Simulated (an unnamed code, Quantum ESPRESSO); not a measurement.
# Au(111) with three reversed steps (a thin twin lamella): ballistic transmission, part 2 of 3

Aim: the zero-bias transmission with pwcond for this junction: Au(111) with three reversed steps (a thin twin lamella).

Quantum ESPRESSO 7.5; plane-wave DFT, PBE, JTH PAW pseudopotentials; cross-check by the unnamed code with PAW datasets.

So far. Step 2 (SCF with pw.x): The run needed 18 iterations to bring the estimated error under 1e-07 Ry; the largest force on any atom, held or free, is 0.04 eV/Å.

**3. Transmission with pwcond.x**

Level of this step: transmission by pwcond, lead and junction from one cell; plane-wave DFT, PBE, JTH PAW pseudopotentials (Quantum ESPRESSO).

prefixt takes both regions from one run: the lead from 0 to bdl, the scattering region from bdl to bds (units of alat). ikind = 1 puts the same lead on both sides. The program's T_tot counts both spins in a run without spin; the tables below give T per spin.

The input, cond.in:

```
&inputcond
  outdir = './out'
  prefixt = 'scf'
  tran_file = 'cond.dat'
  bdl = 2.4494897436
  bds = 12.2474487147
  ikind = 1
  ewind = 4.0
  epsproj = 1e-05
  nz1 = 7
  energy0 = 0.4
  denergy = -0.4
/
10
  0.00000000 0.00000000 0.01562500
  0.00000000 0.12500000 0.09375000
  0.00000000 0.25000000 0.09375000
  0.00000000 0.37500000 0.09375000
  0.00000000 0.50000000 0.04687500
  0.12500000 0.25000000 0.09375000
  0.12500000 0.37500000 0.18750000
  0.12500000 0.50000000 0.18750000
  0.25000000 0.50000000 0.09375000
  0.25000000 0.62500000 0.09375000
3
```

Command:

```console
$ OMP_NUM_THREADS=1 mpirun -n 4 pwcond.x -in cond.in > cond.out
```

The log of the run:

```text
[banner, memory and clock lines left out]
Program PWCOND v.7.5 starts

          URL

     ./out/scf.save/
     file Au.GGA_PBE-JTH.UPF: wavefunction(s)  6S 0S 6P 0P 5D 0D renormalized

     IMPORTANT: XC functional enforced from input :
     Exchange-correlation= PBE
                           (   1   4   3   4   0   0   0)
     Any further DFT definition will be discarded
     Please, verify this is what you really want

     Reading collected, re-writing distributed wavefunctions

===== INPUT FILE containing all the regions =====

     GEOMETRY:

     lattice parameter (alat)  =       5.5721  a.u.
     the volume                =    1834.9999 (a.u.)^3
     the cross section         =      26.8887 (a.u.)^2
     l of the unit cell        =      12.2474 (alat)
     number of atoms/cell      =           15
     number of atomic types    =            1

     crystal axes: (cart. coord. in units of alat)
               a(1) = (  1.0000  0.0000  0.0000 )
               a(2) = (  0.5000  0.8660  0.0000 )
               a(3) = (  0.0000  0.0000 12.2474 )

   Cartesian axes

     site n.     atom                  positions (alat units)
          1        Au     tau(  1)=(  0.0000  0.0000 12.2474  )
          2        Au     tau(  2)=(  0.5000  0.2887  0.8165  )
          3        Au     tau(  3)=(  1.0000  0.5774  1.6330  )
          4        Au     tau(  4)=(  0.0000  0.0000  2.4495  )
          5        Au     tau(  5)=(  0.5000  0.2887  3.2660  )
          6        Au     tau(  6)=(  1.0000  0.5774  4.0825  )
          7        Au     tau(  7)=(  0.5000  0.2887  4.8990  )
          8        Au     tau(  8)=(  0.0000  0.0000  5.7155  )
          9        Au     tau(  9)=(  1.0000  0.5774  6.5320  )
         10        Au     tau( 10)=(  0.0000  0.0000  7.3485  )
         11        Au     tau( 11)=(  0.5000  0.2887  8.1650  )
         12        Au     tau( 12)=(  1.0000  0.5774  8.9815  )
         13        Au     tau( 13)=(  0.0000  0.0000  9.7980  )
         14        Au     tau( 14)=(  0.5000  0.2887 10.6145  )
         15        Au     tau( 15)=(  1.0000  0.5774 11.4310  )

     nr1s                      =           24
     nr2s                      =           24
     nr3s                      =          300
     nr1sx                     =           24
     nr2sx                     =           24
     nr3sx                     =          300
     nr1                       =           36
     nr2                       =           36
     nr3                       =          432
     nr1x                      =           36
     nr2x                      =           36
     nr3x                      =          432

 _______________________________
  Radii of nonlocal spheres:

     type       ibeta     ang. mom.          radius (alat units)
       Au         1         0                    0.4551
       Au         2         0                    0.4551
       Au         3         1                    0.4551
       Au         4         1                    0.4551
       Au         5         2                    0.4551
       Au         6         2                    0.4551
----- General information -----

--- T calc. with identical leads (ikind=1) ---

     nrx                       =           24
     nry                       =           24
     nz1                       =            7

     energy0               =         4.0E-01
     denergy               =        -4.0E-01
     nenergy               =          3
     ecut2d                =         4.5E+01
     ewind                 =         4.0E+00
     epsproj               =         1.0E-05

     number of k_|| points=   10
                       cryst. coord.
        k(    1) = (   0.0000000   0.0000000), wk =   0.0156250
        k(    2) = (   0.0000000   0.1250000), wk =   0.0937500
        k(    3) = (   0.0000000   0.2500000), wk =   0.0937500
        k(    4) = (   0.0000000   0.3750000), wk =   0.0937500
        k(    5) = (   0.0000000   0.5000000), wk =   0.0468750
        k(    6) = (   0.1250000   0.2500000), wk =   0.0937500
        k(    7) = (   0.1250000   0.3750000), wk =   0.1875000
        k(    8) = (   0.1250000   0.5000000), wk =   0.1875000
        k(    9) = (   0.2500000   0.5000000), wk =   0.0937500
        k(   10) = (   0.2500000   0.6250000), wk =   0.0937500
----- Information about left/right lead -----

     nocros                   =           18
     noins                    =           36
     norb                     =           72
     norbf                    =          234
     nrz                      =           60

      iorb      type   ibeta   ang. mom.   m       position (alat)
        1        1       1        0        1   taunew(   1)=(  0.0000  0.0000  0.0000)
        2        1       2        0        1   taunew(   2)=(  0.0000  0.0000  0.0000)
        3        1       3        1        1   taunew(   3)=(  0.0000  0.0000  0.0000)
        4        1       3        1        2   taunew(   4)=(  0.0000  0.0000  0.0000)
        5        1       3        1        3   taunew(   5)=(  0.0000  0.0000  0.0000)
        6        1       4        1        1   taunew(   6)=(  0.0000  0.0000  0.0000)
        7        1       4        1        2   taunew(   7)=(  0.0000  0.0000  0.0000)
        8        1       4        1        3   taunew(   8)=(  0.0000  0.0000  0.0000)
        9        1       5        2        1   taunew(   9)=(  0.0000  0.0000  0.0000)
       10        1       5        2        2   taunew(  10)=(  0.0000  0.0000  0.0000)
       11        1       5        2        3   taunew(  11)=(  0.0000  0.0000  0.0000)
       12        1       5        2        4   taunew(  12)=(  0.0000  0.0000  0.0000)
       13        1       5        2        5   taunew(  13)=(  0.0000  0.0000  0.0000)
       14        1       6        2        1   taunew(  14)=(  0.0000  0.0000  0.0000)
       15        1       6        2        2   taunew(  15)=(  0.0000  0.0000  0.0000)
       16        1       6        2        3   taunew(  16)=(  0.0000  0.0000  0.0000)
       17        1       6        2        4   taunew(  17)=(  0.0000  0.0000  0.0000)
       18        1       6        2        5   taunew(  18)=(  0.0000  0.0000  0.0000)
       19        1       1        0        1   taunew(  19)=(  0.5000  0.2887  0.8165)
       20        1       2        0        1   taunew(  20)=(  0.5000  0.2887  0.8165)
       21        1       3        1        1   taunew(  21)=(  0.5000  0.2887  0.8165)
       22        1       3        1        2   taunew(  22)=(  0.5000  0.2887  0.8165)
       23        1       3        1        3   taunew(  23)=(  0.5000  0.2887  0.8165)
       24        1       4        1        1   taunew(  24)=(  0.5000  0.2887  0.8165)
[...]
170        1       4        1        3   taunew( 170)=(  0.0000  0.0000  7.3485)
      171        1       5        2        1   taunew( 171)=(  0.0000  0.0000  7.3485)
      172        1       5        2        2   taunew( 172)=(  0.0000  0.0000  7.3485)
      173        1       5        2        3   taunew( 173)=(  0.0000  0.0000  7.3485)
      174        1       5        2        4   taunew( 174)=(  0.0000  0.0000  7.3485)
      175        1       5        2        5   taunew( 175)=(  0.0000  0.0000  7.3485)
      176        1       6        2        1   taunew( 176)=(  0.0000  0.0000  7.3485)
      177        1       6        2        2   taunew( 177)=(  0.0000  0.0000  7.3485)
      178        1       6        2        3   taunew( 178)=(  0.0000  0.0000  7.3485)
      179        1       6        2        4   taunew( 179)=(  0.0000  0.0000  7.3485)
      180        1       6        2        5   taunew( 180)=(  0.0000  0.0000  7.3485)
      181        1       1        0        1   taunew( 181)=(  0.5000  0.2887  8.1650)
      182        1       2        0        1   taunew( 182)=(  0.5000  0.2887  8.1650)
      183        1       3        1        1   taunew( 183)=(  0.5000  0.2887  8.1650)
      184        1       3        1        2   taunew( 184)=(  0.5000  0.2887  8.1650)
      185        1       3        1        3   taunew( 185)=(  0.5000  0.2887  8.1650)
      186        1       4        1        1   taunew( 186)=(  0.5000  0.2887  8.1650)
      187        1       4        1        2   taunew( 187)=(  0.5000  0.2887  8.1650)
      188        1       4        1        3   taunew( 188)=(  0.5000  0.2887  8.1650)
      189        1       5        2        1   taunew( 189)=(  0.5000  0.2887  8.1650)
      190        1       5        2        2   taunew( 190)=(  0.5000  0.2887  8.1650)
      191        1       5        2        3   taunew( 191)=(  0.5000  0.2887  8.1650)
      192        1       5        2        4   taunew( 192)=(  0.5000  0.2887  8.1650)
      193        1       5        2        5   taunew( 193)=(  0.5000  0.2887  8.1650)
      194        1       6        2        1   taunew( 194)=(  0.5000  0.2887  8.1650)
      195        1       6        2        2   taunew( 195)=(  0.5000  0.2887  8.1650)
      196        1       6        2        3   taunew( 196)=(  0.5000  0.2887  8.1650)
      197        1       6        2        4   taunew( 197)=(  0.5000  0.2887  8.1650)
      198        1       6        2        5   taunew( 198)=(  0.5000  0.2887  8.1650)
      199        1       1        0        1   taunew( 199)=(  1.0000  0.5774  8.9815)
      200        1       2        0        1   taunew( 200)=(  1.0000  0.5774  8.9815)
      201        1       3        1        1   taunew( 201)=(  1.0000  0.5774  8.9815)
      202        1       3        1        2   taunew( 202)=(  1.0000  0.5774  8.9815)
      203        1       3        1        3   taunew( 203)=(  1.0000  0.5774  8.9815)
      204        1       4        1        1   taunew( 204)=(  1.0000  0.5774  8.9815)
      205        1       4        1        2   taunew( 205)=(  1.0000  0.5774  8.9815)
      206        1       4        1        3   taunew( 206)=(  1.0000  0.5774  8.9815)
      207        1       5        2        1   taunew( 207)=(  1.0000  0.5774  8.9815)
      208        1       5        2        2   taunew( 208)=(  1.0000  0.5774  8.9815)
      209        1       5        2        3   taunew( 209)=(  1.0000  0.5774  8.9815)
      210        1       5        2        4   taunew( 210)=(  1.0000  0.5774  8.9815)
      211        1       5        2        5   taunew( 211)=(  1.0000  0.5774  8.9815)
      212        1       6        2        1   taunew( 212)=(  1.0000  0.5774  8.9815)
      213        1       6        2        2   taunew( 213)=(  1.0000  0.5774  8.9815)
      214        1       6        2        3   taunew( 214)=(  1.0000  0.5774  8.9815)
      215        1       6        2        4   taunew( 215)=(  1.0000  0.5774  8.9815)
      216        1       6        2        5   taunew( 216)=(  1.0000  0.5774  8.9815)
      217        1       1        0        1   taunew( 217)=(  0.0000  0.0000  9.7980)
      218        1       2        0        1   taunew( 218)=(  0.0000  0.0000  9.7980)
      219        1       3        1        1   taunew( 219)=(  0.0000  0.0000  9.7980)
      220        1       3        1        2   taunew( 220)=(  0.0000  0.0000  9.7980)
      221        1       3        1        3   taunew( 221)=(  0.0000  0.0000  9.7980)
      222        1       4        1        1   taunew( 222)=(  0.0000  0.0000  9.7980)
      223        1       4        1        2   taunew( 223)=(  0.0000  0.0000  9.7980)
      224        1       4        1        3   taunew( 224)=(  0.0000  0.0000  9.7980)
      225        1       5        2        1   taunew( 225)=(  0.0000  0.0000  9.7980)
      226        1       5        2        2   taunew( 226)=(  0.0000  0.0000  9.7980)
      227        1       5        2        3   taunew( 227)=(  0.0000  0.0000  9.7980)
      228        1       5        2        4   taunew( 228)=(  0.0000  0.0000  9.7980)
      229        1       5        2        5   taunew( 229)=(  0.0000  0.0000  9.7980)
      230        1       6        2        1   taunew( 230)=(  0.0000  0.0000  9.7980)
      231        1       6        2        2   taunew( 231)=(  0.0000  0.0000  9.7980)
      232        1       6        2        3   taunew( 232)=(  0.0000  0.0000  9.7980)
      233        1       6        2        4   taunew( 233)=(  0.0000  0.0000  9.7980)
      234        1       6        2        5   taunew( 234)=(  0.0000  0.0000  9.7980)
 ngper, shell number =           91          12
 ngper, n2d =           91          64
---  E-Ef =    0.4000000  k =    0.0000000   0.0000000
---  ie =          1  ik =          1
 Nchannels of the left tip =            0
 Right moving states:
   k1(2pi/a)   k2(2pi/a)   E-Ef (eV)
 Left moving states:
   k1(2pi/a)   k2(2pi/a)   E-Ef (eV)

 to transmit
          E-Ef(ev), T =    0.4000000   0.0000000
---  E-Ef =    0.0000000  k =    0.0000000   0.0000000
---  ie =          2  ik =          1
 Nchannels of the left tip =            0
 Right moving states:
   k1(2pi/a)   k2(2pi/a)   E-Ef (eV)
 Left moving states:
   k1(2pi/a)   k2(2pi/a)   E-Ef (eV)

 to transmit
          E-Ef(ev), T =    0.0000000   0.0000000
---  E-Ef =   -0.4000000  k =    0.0000000   0.0000000
---  ie =          3  ik =          1
 Nchannels of the left tip =            0
 Right moving states:
   k1(2pi/a)   k2(2pi/a)   E-Ef (eV)
 Left moving states:
   k1(2pi/a)   k2(2pi/a)   E-Ef (eV)

 to transmit
          E-Ef(ev), T =   -0.4000000   0.0000000
 ngper, shell number =           93          50
 ngper, n2d =           93          66
[... further energies and points left out ...]
---  E-Ef =    0.4000000  k =    0.2500000   0.6250000
---  ie =          1  ik =         10
 Nchannels of the left tip =            0
 Right moving states:
   k1(2pi/a)   k2(2pi/a)   E-Ef (eV)
 Left moving states:
   k1(2pi/a)   k2(2pi/a)   E-Ef (eV)

 to transmit
          E-Ef(ev), T =    0.4000000   0.0000000
---  E-Ef =    0.0000000  k =    0.2500000   0.6250000
---  ie =          2  ik =         10
 Nchannels of the left tip =            0
 Right moving states:
   k1(2pi/a)   k2(2pi/a)   E-Ef (eV)
 Left moving states:
   k1(2pi/a)   k2(2pi/a)   E-Ef (eV)

 to transmit
          E-Ef(ev), T =    0.0000000   0.0000000
---  E-Ef =   -0.4000000  k =    0.2500000   0.6250000
---  ie =          3  ik =         10
 Nchannels of the left tip =            0
 Right moving states:
   k1(2pi/a)   k2(2pi/a)   E-Ef (eV)
 Left moving states:
   k1(2pi/a)   k2(2pi/a)   E-Ef (eV)

 to transmit
          E-Ef(ev), T =   -0.4000000   0.0000000
   T_tot     0.40000      0.17197E+01
   T_tot     0.00000      0.17743E+01
   T_tot    -0.40000      0.11664E+01

Note: The following floating-point exceptions are signalling: IEEE_UNDERFLOW_FLAG
Note: The following floating-point exceptions are signalling: IEEE_UNDERFLOW_FLAG
Note: The following floating-point exceptions are signalling: IEEE_UNDERFLOW_FLAG
Note: The following floating-point exceptions are signalling: IEEE_UNDERFLOW_FLAG
```

This step gave:

| Item | Value |
| --- | --- |
| lead channels at the Fermi level, one spin | 0.8906 |
| transmission at the Fermi level, one spin | 0.8871 |
| conductance | 0.8871 G₀ |

Per spin; mean over the k mesh across the current. The open channels, zone mean by energy, zero at the Fermi level:

```
energy (eV)  open channels, zone mean
     -0.400                     0.797
      0.000                     0.891
      0.400                     0.891
```

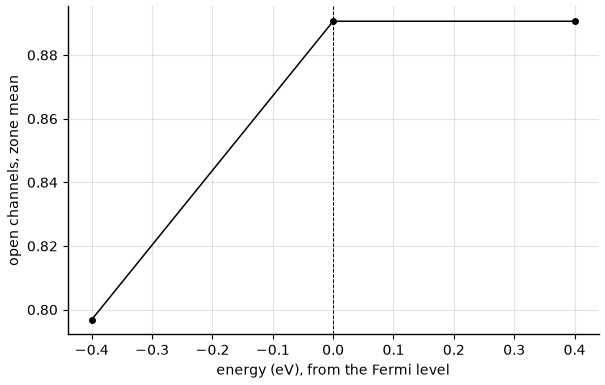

Open channels, zone mean against energy.

Per spin; mean over the k mesh across the current. Table of transmission, zone mean by energy, zero at the Fermi level:

```
energy (eV)  transmission, zone mean
     -0.400                    0.583
      0.000                    0.887
      0.400                    0.860
```

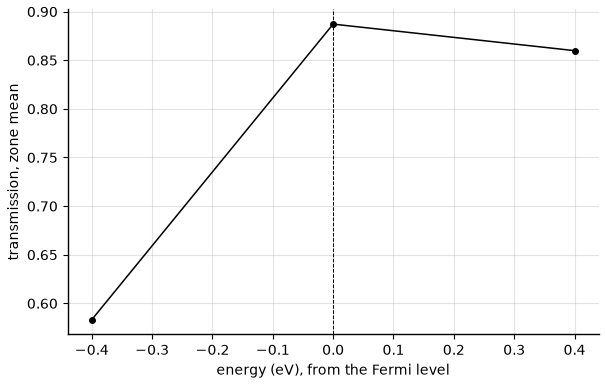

Transmission, zone mean, plotted against energy.

At 0.000 eV; k in fractions of b1, b2. Transmission by k point:

```
   k1     k2   weight       t  channels
    0      0  0.01562       0         0
    0  0.125  0.09375       1         1
    0   0.25  0.09375  0.9997         1
    0  0.375  0.09375       1         1
    0    0.5  0.04688  0.9464         1
0.125   0.25  0.09375  0.9999         1
0.125  0.375   0.1875  0.9975         1
0.125    0.5   0.1875  0.9986         1
 0.25    0.5  0.09375  0.9979         1
 0.25  0.625  0.09375       0         0
```

At no point does T exceed the number of channels.

(Continued in part 3 of 3.)

[Logs are printed without paths, hosts, clocks, repeated set-up lines and the standing remarks that a program may print on its own settings, such as how far it seeks lower states.]

[Hosts, paths, dates, database ids (printed as entryN), source tags and the programs' standing remarks are cut or masked in the printed files.]

[Maps of the electrostatic potential energy from the unnamed code leave out the sawtooth potential of an applied field or a dipole correction, so their vacuum need not be flat; planar profiles and work functions include it.]
